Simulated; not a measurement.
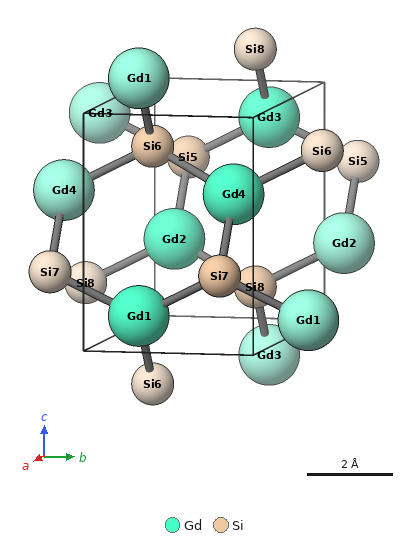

*The structure (ball-and-stick view of the cell of the calculation, seen slightly off an axis; neighbours outside the cell are drawn fainter; atoms are numbered from 1 in the order of the input). An atom can appear more than once, as a periodic image.*

**Run report: GdSi, single-point calculation**

The run: single-point calculation of GdSi (Pnma, 8 atoms in the cell). Method and program: DFT PBE, scalar-relativistic, plane waves, PAW, spin-polarised.

The structure was built on a prototype by a generator; it need not be a known phase. Figures and captions count atoms from 1; the log counts them from 0 in places.

**Input**
```yaml
crystal:
  lattice:
    - [7.67435973, 0.0, 0.0]
    - [0.0, 4.11440651, 0.0]
    - [0.0, 0.0, 5.66045132]
  atoms:
    - { symbol: Gd, position: [0.82, 0.25, 0.125], spin: 7.0 }
    - { symbol: Gd, position: [0.32, 0.25, 0.375], spin: 7.0 }
    - { symbol: Gd, position: [0.18, 0.75, 0.875], spin: 7.0 }
    - { symbol: Gd, position: [0.68, 0.75, 0.625], spin: 7.0 }
    - { symbol: Si, position: [0.125, 0.25, 0.69] }
    - { symbol: Si, position: [0.625, 0.25, 0.81] }
    - { symbol: Si, position: [0.875, 0.75, 0.31] }
    - { symbol: Si, position: [0.375, 0.75, 0.19] }
basis:
  ecutwfc: 420
kpoints:
  mp_grid: { grid: [4, 4, 4] }
hamiltonian:
  xc: pbe
scf:
  occupations: { method: gaussian, width: 0.1 }
  lower_state_search: "off"
output:
  forces: true
  stress: true
  eigenvalues: true
  populations: true
  hubbard: { sites: [{ species: Gd, l: f }] }
magnetization:
  spin_polarized: true
```

Hardware: 8 threads of Intel Xeon (Granite Rapids), 32 GiB of memory available, shared host.

Launched with:
```bash
dft run input.yaml --threads 8 --pin off --max-ram 14336MiB --backend cpu --events-out ev --progress --plain --runs-dir out
```

**Log**
```
Gd: projections on atomic orbitals take those of the free atom [Kr 4d10] 4f7 5s2 5p6 5d1 6s2, of charge +0.00 (hamiltonian.pseudopotentials.projection_atoms); the dataset's partial waves leave at most 2.5e-4 of an orbital's norm unspanned inside its sphere
Engine: dft, x86_64-unknown-linux-gnu
Pseudopotentials: kind: paw
Pseudopotential: Gd, paw, valence charge 18, recommended cutoff 420 eV (normal), Gd.paw
Pseudopotential: Si, paw, valence charge 4, recommended cutoff 420 eV (normal), Si.paw
Functional definition: PBE
  parameter kappa = 0.804
  parameter beta = 0.06672455060314922
  exchange = pbe_x(kappa = kappa, mu = beta*pi^2/3)
  correlation = pbe_c(beta = beta)
Crystal: 8 atoms, lattice volume = 178.731 Å³
Basis set: ecut = 420 eV, 3491 PW (Γ), exchange–correlation on 108×60×80 points (8 copies of the dense FFT grid, shifted against one another)
Bands: 70, of which v1, the nominal top of the filled ones, is band 44 counted from 1 (43 counted from 0)
Symmetry: 8 space group operations
Space group: Pnma (ITA 62), of the structure as read, at distance tolerance 5.6e-5 Å
Magnetic group: BNS 62.441 (UNI 539), of the structure as read, at distance tolerance 5.6e-5 Å
k-points: 27 of 64
Non-local potential: Gd, projectors of the file, l = 0: 3, l = 1: 2, l = 2: 2, l = 3: 3
Non-local potential: Si, projectors of the file, l = 0: 2, l = 1: 2, l = 2: 2
PAW form: soft (Blöchl's): semilocal exchange-correlation on the pseudo side does not see the compensation charge
PAW one-centre angular grid: Gd, 590 points (default); XC on 64 Gauss nodes
PAW one-centre angular grid: Si, 110 points (default); XC on 64 Gauss nodes
Initial density: superposition of atomic densities (chi_scale 0.1, normalization cell)
Starting moments: Σ|m| = 28 μB on 4 of 8 sites
Initial wavefunctions: pseudopotential atomic-orbital guess
Functional: x = pbe(κ = 0.804, μ = 0.2195149727645171), c = pbe(β = 0.06672455060314922)
SCF iter   1: F=—  HF=-39853.697587 eV  |F-HF|=—  |Δ(HF+E_count)|=         —  Δρ=2.51e-1 (↑1.72e-1 ↓2.51e-1)  dr2=1.66e1  dr2_m=7.21e1  M=29.301 μB ∫|m|=29.465 μB  β_m=1.00  ethr=3.10e-3  ⟨swp⟩=6.5  Hψ=15761  notcnv=0
preconditioner: auto → Kerker (q_TF=auto, 2.424 Å⁻¹)  [metal: Δε(μ)=0.012 eV  Ē_g=9.952 eV  σ=0.100 eV  W_gap=0.07  n_scr=42 (ndim 8)  ℏωp=24.8 eV  f_vac=0.000  D(μ)=5.74/eV (n_scr^D=42)]
spin=Collinear: Kerker preconditioning applied to the charge; magnetization (m = ρ↑ − ρ↓) channel mixes plain (no charge-response kernel on spin).
SCF iter   2: F=—  HF=-39839.328980 eV  |F-HF|=—  |Δ(HF+E_count)|=    1.44e1  Δρ=2.46e-2 (↑2.46e-2 ↓2.17e-2)  dr2=4.54e0  dr2_m=3.25e-1  M=27.605 μB ∫|m|=27.930 μB  β_m=0.30  ethr=3.10e-3  ⟨swp⟩=3.7  Hψ=9966  notcnv=0  defer=346
SCF iter   3: F=—  HF=-39850.582010 eV  |F-HF|=—  |Δ(HF+E_count)|=    1.13e1  Δρ=3.52e-2 (↑1.45e-2 ↓3.52e-2)  dr2=3.44e0  dr2_m=5.52e-1  M=28.438 μB ∫|m|=28.776 μB  β_m=1.00  ethr=3.10e-3  ⟨swp⟩=3.1  Hψ=8241  notcnv=0  defer=377
SCF iter   4: F=—  HF=-39853.758988 eV  |F-HF|=—  |Δ(HF+E_count)|=    3.18e0  Δρ=4.33e-3 (↑2.83e-3 ↓4.33e-3)  dr2=5.71e-2  dr2_m=4.83e-3  M=28.525 μB ∫|m|=28.829 μB  β_m=1.00  ethr=3.10e-3  ⟨swp⟩=3.2  Hψ=7288  notcnv=0  defer=385
SCF iter   5: F=—  HF=-39857.008212 eV  |F-HF|=—  |Δ(HF+E_count)|=    3.25e0  Δρ=2.50e-3 (↑2.50e-3 ↓2.48e-3)  dr2=3.70e-2  dr2_m=2.23e-4  M=28.495 μB ∫|m|=28.808 μB  β_m=1.00  ethr=6.49e-5  ⟨swp⟩=2.1  Hψ=7298  notcnv=0  defer=368
SCF iter   6: F=—  HF=-39858.689968 eV  |F-HF|=—  |Δ(HF+E_count)|=    1.68e0  Δρ=2.43e-3 (↑2.43e-3 ↓1.28e-3)  dr2=1.65e-2  dr2_m=1.02e-3  M=28.482 μB ∫|m|=28.807 μB  β_m=1.00  ethr=4.21e-5  ⟨swp⟩=2.1  Hψ=6647  notcnv=0  defer=368
SCF iter   7: F=—  HF=-39859.493622 eV  |F-HF|=—  |Δ(HF+E_count)|=   8.04e-1  Δρ=1.91e-3 (↑1.91e-3 ↓1.70e-3)  dr2=1.23e-3  dr2_m=4.95e-3  M=28.552 μB ∫|m|=28.877 μB  β_m=1.00  ethr=1.88e-5  ⟨swp⟩=2.0  Hψ=6588  notcnv=0  defer=368
SCF iter   8: F=—  HF=-39859.851109 eV  |F-HF|=—  |Δ(HF+E_count)|=   3.57e-1  Δρ=1.69e-3 (↑8.34e-4 ↓1.69e-3)  dr2=8.89e-3  dr2_m=4.49e-4  M=28.610 μB ∫|m|=28.934 μB  β_m=1.00  ethr=1.39e-6  ⟨swp⟩=2.1  Hψ=6638  notcnv=0  defer=368
SCF iter   9: F=—  HF=-39860.051858 eV  |F-HF|=—  |Δ(HF+E_count)|=   2.01e-1  Δρ=7.17e-4 (↑6.27e-4 ↓7.17e-4)  dr2=2.71e-3  dr2_m=2.17e-5  M=28.618 μB ∫|m|=28.942 μB  β_m=0.30  ethr=1.39e-6  ⟨swp⟩=2.0  Hψ=5800  notcnv=0  defer=368
Mixer restart at iter 9: flushing history
spin-set hold released at iteration 9 (site moments contracting): the magnetisation degrees of freedom join the quasi-Newton model from the next iteration; the mixer history was flushed
SCF iter  10: F=—  HF=-39860.159621 eV  |F-HF|=—  |Δ(HF+E_count)|=   1.08e-1  Δρ=5.65e-4 (↑4.06e-4 ↓5.65e-4)  dr2=1.39e-3  dr2_m=4.17e-5  M=28.621 μB ∫|m|=28.946 μB  β_m=0.65  ethr=1.39e-6  ⟨swp⟩=2.0  Hψ=6012  notcnv=0  defer=368
SCF iter  11: F=—  HF=-39860.269567 eV  |F-HF|=—  |Δ(HF+E_count)|=   1.10e-1  Δρ=7.97e-4 (↑6.21e-4 ↓7.97e-4)  dr2=3.29e-3  dr2_m=5.04e-5  M=28.646 μB ∫|m|=28.972 μB  β_m=0.56  ethr=1.39e-6  ⟨swp⟩=2.0  Hψ=6712  notcnv=0  defer=368
SCF iter  12: F=—  HF=-39860.268780 eV  |F-HF|=—  |Δ(HF+E_count)|=   7.87e-4  Δρ=1.40e-4 (↑5.24e-5 ↓1.40e-4)  dr2=2.91e-5  dr2_m=8.57e-6  M=28.631 μB ∫|m|=28.959 μB  β_m=0.60  ethr=1.39e-6  ⟨swp⟩=2.0  Hψ=6624  notcnv=0  defer=368
SCF iter  13: F=—  HF=-39860.268670 eV  |F-HF|=—  |Δ(HF+E_count)|=   1.10e-4  Δρ=6.97e-5 (↑6.02e-5 ↓6.97e-5)  dr2=2.78e-5  dr2_m=2.41e-6  M=28.632 μB ∫|m|=28.960 μB  β_m=0.73  ethr=3.30e-8  ⟨swp⟩=2.0  Hψ=5978  notcnv=0  defer=368
SCF iter  14: F=—  HF=-39860.268685 eV  |F-HF|=—  |Δ(HF+E_count)|=   1.52e-5  Δρ=3.37e-5 (↑1.72e-5 ↓3.37e-5)  dr2=2.66e-6  dr2_m=6.30e-7  M=28.631 μB ∫|m|=28.959 μB  β_m=0.87  ethr=3.16e-8  ⟨swp⟩=2.0  Hψ=5796  notcnv=0  defer=368
SCF iter  15: F=—  HF=-39860.268687 eV  |F-HF|=—  |Δ(HF+E_count)|=   2.69e-6  Δρ=6.86e-6 (↑3.91e-6 ↓6.86e-6)  dr2=1.79e-7  dr2_m=1.29e-8  M=28.629 μB ∫|m|=28.958 μB  β_m=0.89  ethr=3.03e-9  ⟨swp⟩=2.0  Hψ=5803  notcnv=0  defer=368
SCF iter  16: F=-39860.268688 eV  HF=-39860.268688 eV  |F-HF|=6.77e-10  |Δ(HF+E_count)|=   5.46e-9  Δρ=2.31e-6 (↑1.22e-6 ↓2.31e-6)  dr2=2.44e-8  dr2_m=1.18e-9  M=28.629 μB ∫|m|=28.958 μB  ethr=1.14e-10  ⟨swp⟩=13.4  Hψ=19530  notcnv=0
SCF 1 converged in 16 iterations: F = -39860.268688 eV  dr2 = 2.44e-8
  greatest PAW one-centre occupation: 0.999 electrons in one spin orbital (limit 2), on the Gd atom at site 3 (counted from 0), in its partial waves of l = 0
```

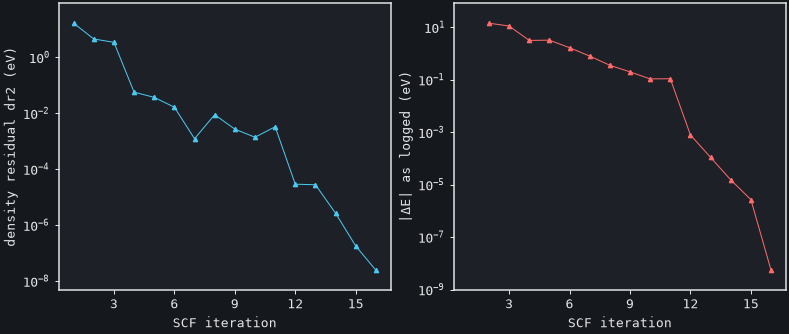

*Convergence of the self-consistent field: density residual dr2 and size of the energy change against the SCF iteration.*

The residual falls unevenly and jumps up by a factor of two or more 2 times on the way down.

```
SCF converged after 16 iterations
Magnetization: 28.6292 μB (58.3146 up, 29.6854 down)
Absolute magnetization: 28.9592 μB (∫|ρ↑−ρ↓|, with the PAW one-centre terms)
Spin contamination: 0.1331 ħ² per cell (⟨S²⟩ above its minimum at these occupations)
Per-site moments (μB) at R_I (Å): [(6.774771935254261, 0.96022629079579), (6.774771935254259, 0.9602262907957902), (6.774771935254262, 0.9602262907957904), (6.77477193525426, 0.9602262907957902), (-0.020691235893537222, 0.9602262907957902), (-0.020691235893537777, 0.96022629079579), (-0.020691235893537118, 0.9602262907957902), (-0.02069123589353798, 0.9602262907957904)]
Free energy (F): -39860.268688 eV
Harris-Foulkes:  -39860.268688 eV  (|F-HF|=6.77e-10)
Internal energy: -39860.238142 eV  (E = F + TS)
E sigma→0 (E₀):  -39860.253415 eV
Entropy (-TS):   -0.030545 eV (-3.818 meV/atom)
Fermi energy:    11.537491 eV
--- Per-component energies (eV) ---
  E_band       = -11.236300
  E_kinetic    = 1834.220881
  E_local      = -9418.210741  (includes V_loc(G=0)·N_el)
  E_nonlocal   = 1263.607179
  E_hartree    = 3978.624308
  E_xc         = -1176.662098
  E_vxc        = -1228.462944  (∫ρ·V_xc dr)
  E_paw        = -27844.128759  (= ΣΔE_a)
  E_vpaw       = -419.653449  (= ΣTr[D̂ρ^β])
  E_aug_tail   = 0.000031  (compensation charges beyond the density's cutoff)
  E_ewald      = -8497.688943
  E_smearing   = -0.030545  (= −TS)
  E_closure    = 0.000000  (closes the sum)
  Σ components = -39860.268688   (vs F -39860.268688, Δ=0.00e0)
--- Forces (eV/Å), atoms counted from 1 ---
  atom   1  Gd     1.35556099     0.00000000    -0.15265990
  atom   2  Gd     1.35556099     0.00000000     0.15265990
  atom   3  Gd    -1.35556099     0.00000000     0.15265990
  atom   4  Gd    -1.35556099     0.00000000    -0.15265990
  atom   5  Si    -5.64616017     0.00000000    -0.07874216
  atom   6  Si    -5.64616017     0.00000000     0.07874216
  atom   7  Si     5.64616017     0.00000000     0.07874216
  atom   8  Si     5.64616017     0.00000000    -0.07874216
  max |Σ_I F_I| component: 8.88e-16 eV/Å
--- Stress (GPa, compression-positive) ---
       12.865046       0.000000       0.000000
        0.000000      53.838427       0.000000
        0.000000       0.000000      34.231635
  P = ⅓ Tr σ = 33.6450 GPa (336.450 kbar)
--- Band table (eV; the first three rows and the last of 54) ---
  k-point 0 ↑: bands = ["-32.6508", "-32.6323", "-32.6029", "-32.5924", "-10.7295", "-10.7250", "-10.5914", "-10.5144", "-10.3775", "-10.3755", "-10.3343", "-10.3199", "-10.2651", "-10.0112", "-9.9887", "-9.9016", "2.8740", "4.3436", "5.0370", "5.2374", "7.6460", "7.7117", "7.7228", "7.7369", "7.7493", "7.7713", "7.7967", "7.8015", "7.8065", "7.8146", "7.8247", "7.8249", "7.8269", "7.8323", "7.8406", "7.8484", "7.8516", "7.8664", "7.8726", "7.8772", "7.8795", "7.8804", "7.8933", "7.9180", "7.9235", "7.9426", "7.9504", "7.9531", "8.2608", "9.1557", "9.4524", "9.5128", "9.6027", "10.0311", "10.0329", "10.7311", "11.0354", "11.4467", "12.1610", "12.2636", "12.5694", "12.7610", "13.2181", "13.4967", "13.6669", "13.9388", "15.0156", "15.1830", "15.9770", "16.2475"]
  k-point 1 ↑: bands = ["-32.6439", "-32.6264", "-32.6101", "-32.5982", "-10.6989", "-10.6526", "-10.5604", "-10.4865", "-10.4504", "-10.4078", "-10.3733", "-10.3490", "-10.2256", "-10.0441", "-9.9803", "-9.9239", "3.2099", "4.4559", "4.7893", "5.0674", "7.6531", "7.6888", "7.7424", "7.7514", "7.7689", "7.7720", "7.7817", "7.7892", "7.8030", "7.8048", "7.8147", "7.8287", "7.8356", "7.8461", "7.8463", "7.8497", "7.8596", "7.8650", "7.8738", "7.8790", "7.8806", "7.8938", "7.8982", "7.9165", "7.9201", "7.9327", "7.9350", "7.9375", "8.3111", "8.8412", "9.5366", "9.7823", "9.9350", "10.0477", "10.1289", "10.1690", "11.1909", "11.5430", "11.8231", "12.2392", "12.4637", "12.8326", "12.9326", "13.5575", "13.7751", "14.5611", "14.7341", "15.2274", "15.3733", "15.3775"]
  k-point 2 ↑: bands = ["-32.6271", "-32.6271", "-32.6122", "-32.6122", "-10.5869", "-10.5869", "-10.5059", "-10.5059", "-10.4848", "-10.4848", "-10.4185", "-10.4185", "-10.1321", "-10.1321", "-9.9576", "-9.9576", "4.0308", "4.0308", "4.7334", "4.7334", "7.6722", "7.6722", "7.7663", "7.7663", "7.7736", "7.7736", "7.7829", "7.7829", "7.7922", "7.7922", "7.8310", "7.8310", "7.8376", "7.8376", "7.8485", "7.8485", "7.8631", "7.8631", "7.8809", "7.8809", "7.8964", "7.8964", "7.8999", "7.8999", "7.9125", "7.9125", "7.9222", "7.9222", "8.5401", "8.5401", "9.7944", "9.7944", "10.1225", "10.1225", "10.1770", "10.1770", "11.0129", "11.0129", "11.9097", "11.9097", "12.8883", "12.8883", "13.1015", "13.1015", "14.2175", "14.2175", "14.9481", "14.9481", "15.2556", "15.2556"]
  k-point 26 ↓: bands = ["-29.5644", "-29.5644", "-29.5644", "-29.5644", "-8.7638", "-8.7638", "-8.7638", "-8.7638", "-8.1818", "-8.1818", "-8.1818", "-8.1818", "-7.7830", "-7.7830", "-7.7830", "-7.7830", "5.5872", "5.5872", "5.5872", "5.5872", "9.5381", "9.5381", "9.5381", "9.5381", "10.4565", "10.4565", "10.4565", "10.4565", "11.6570", "11.6570", "11.6570", "11.6570", "12.4906", "12.4906", "12.4906", "12.4906", "12.7820", "12.7820", "12.7820", "12.7820", "12.8985", "12.8985", "12.8985", "12.8985", "12.9601", "12.9601", "12.9601", "12.9601", "13.0180", "13.0180", "13.0180", "13.0180", "13.1199", "13.1199", "13.1199", "13.1199", "13.2331", "13.2331", "13.2331", "13.2331", "14.1852", "14.1852", "14.1852", "14.1852", "14.9084", "14.9084", "14.9084", "14.9084", "17.0599", "17.0599"]
--- Löwdin populations: 8 sites ---
  site symbol       q [e]    m [muB]
     0     Gd     18.1433     7.2198
     1     Gd     18.1433     7.2198
     2     Gd     18.1433     7.2198
     3     Gd     18.1433     7.2198
     4     Si      3.7986    -0.0671
     5     Si      3.7986    -0.0671
     6     Si      3.7986    -0.0671
     7     Si      3.7986    -0.0671
  spilling = 0.002641 (of n_electrons = 88.000000)
--- Occupation matrices: 4 shells (Löwdin-built; ε = 2.00e-2, provisional) ---
  Gd0 f_4F: site group Cs (m)
  Gd0 f_4F up     Tr n = 6.9740  λ = 0.993 0.993 0.997 0.997 0.998 0.998 0.998  [7× z3 0.14 A'(0.57)]
  Gd0 f_4F dn     Tr n = 0.1624  λ = 0.009 0.011 0.017 0.021 0.026 0.032 0.048  [7× z3 0.14 A'(0.57)]
  Gd1 f_4F: site group Cs (m)
  Gd1 f_4F up     Tr n = 6.9740  λ = 0.993 0.993 0.997 0.997 0.998 0.998 0.998  [7× z3 0.14 A'(0.57)]
  Gd1 f_4F dn     Tr n = 0.1624  λ = 0.009 0.011 0.017 0.021 0.026 0.032 0.048  [7× z3 0.14 A'(0.57)]
  Gd2 f_4F: site group Cs (m)
  Gd2 f_4F up     Tr n = 6.9740  λ = 0.993 0.993 0.997 0.997 0.998 0.998 0.998  [7× z3 0.14 A'(0.57)]
  Gd2 f_4F dn     Tr n = 0.1624  λ = 0.009 0.011 0.017 0.021 0.026 0.032 0.048  [7× z3 0.14 A'(0.57)]
  Gd3 f_4F: site group Cs (m)
  Gd3 f_4F up     Tr n = 6.9740  λ = 0.993 0.993 0.997 0.997 0.998 0.998 0.998  [7× z3 0.14 A'(0.57)]
  Gd3 f_4F dn     Tr n = 0.1624  λ = 0.009 0.011 0.017 0.021 0.026 0.032 0.048  [7× z3 0.14 A'(0.57)]
  Tr n, λ and their labels are of the run-group-symmetrised matrices; stabiliser: 8 of 16 elements of G0×{1,Θ} (closed), max defect 1.0e-15 at τ = 4.2e-3
```

**File populations.tsv**
```
# site	symbol	l	j	q_up	q_dn
# orbitals = lowdin
# n_electrons = 88.000000
# spilling = 0.002641
# projection_atom_Gd: [Kr 4d10] 4f7 5s2 5p6 5d1 6s2
0	Gd	0_5S	-	0.957595	0.959319
0	Gd	0_6S	-	0.236923	0.206962
0	Gd	1_5P	-	2.945158	2.920153
0	Gd	2_5D	-	1.567875	1.212850
0	Gd	3_4F	-	6.973992	0.162447
1	Gd	0_5S	-	0.957595	0.959319
1	Gd	0_6S	-	0.236923	0.206962
1	Gd	1_5P	-	2.945158	2.920153
1	Gd	2_5D	-	1.567875	1.212850
1	Gd	3_4F	-	6.973992	0.162447
2	Gd	0_5S	-	0.957595	0.959319
2	Gd	0_6S	-	0.236923	0.206962
2	Gd	1_5P	-	2.945158	2.920153
2	Gd	2_5D	-	1.567875	1.212850
2	Gd	3_4F	-	6.973992	0.162447
3	Gd	0_5S	-	0.957595	0.959319
3	Gd	0_6S	-	0.236923	0.206962
3	Gd	1_5P	-	2.945158	2.920153
3	Gd	2_5D	-	1.567875	1.212850
3	Gd	3_4F	-	6.973992	0.162447
4	Si	0_3S	-	0.624895	0.632429
4	Si	1_3P	-	1.240889	1.300407
5	Si	0_3S	-	0.624895	0.632429
5	Si	1_3P	-	1.240889	1.300407
6	Si	0_3S	-	0.624895	0.632429
6	Si	1_3P	-	1.240889	1.300407
7	Si	0_3S	-	0.624895	0.632429
7	Si	1_3P	-	1.240889	1.300407
```

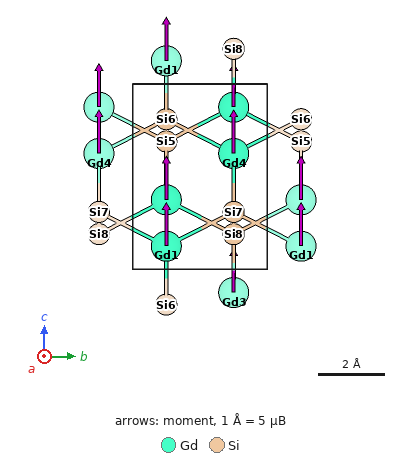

*Magnetic moments of the sites as pink arrows (ball-and-stick view of the cell of the calculation, along the a axis; neighbours outside the cell are drawn fainter; atoms are numbered from 1 in the order of the input); small moments hardly show. The run is collinear, so the axis drawn is arbitrary.*

Site moments: all 4 Gd atoms (6.77 μB). They are counted near the atoms and needn't add up to the moment of the cell.

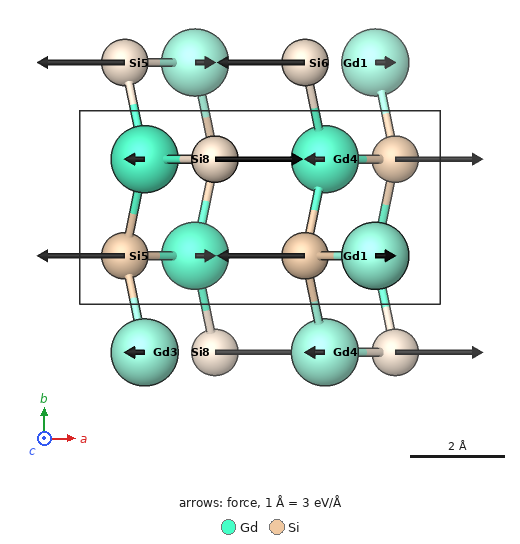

*Forces on the atoms as black arrows (ball-and-stick view of the cell of the calculation, along the c axis; neighbours outside the cell are drawn fainter; atoms are numbered from 1 in the order of the input).*

The largest act on all 4 Si atoms (5.65 eV/Å). The geometry is not a stationary point of this energy.

**Results in brief**

```json
{"quantity": "outcome", "value": "converged"}
{"quantity": "space group (tolerance 0.01 Å)", "value": "Pnma (62)"}
{"quantity": "electrons treated", "value": "88"}
{"quantity": "free energy", "value": "−39860.2687 eV"}
{"quantity": "Fermi energy", "value": "11.537 eV"}
{"quantity": "gap on the k-point mesh", "value": "none (metallic)"}
{"quantity": "net moment of the cell", "value": "28.63 μB"}
{"quantity": "integrated absolute moment", "value": "28.96 μB"}
{"quantity": "pressure", "value": "33.65 GPa"}
{"quantity": "largest force (length of the vector)", "value": "5.647 eV/Å"}
{"quantity": "wall time", "value": "5.6 s (CPU time 41 s)"}
{"quantity": "peak memory", "value": "1.2 GiB"}
```

**Remarks**

The electronic state found may not be the lowest one.
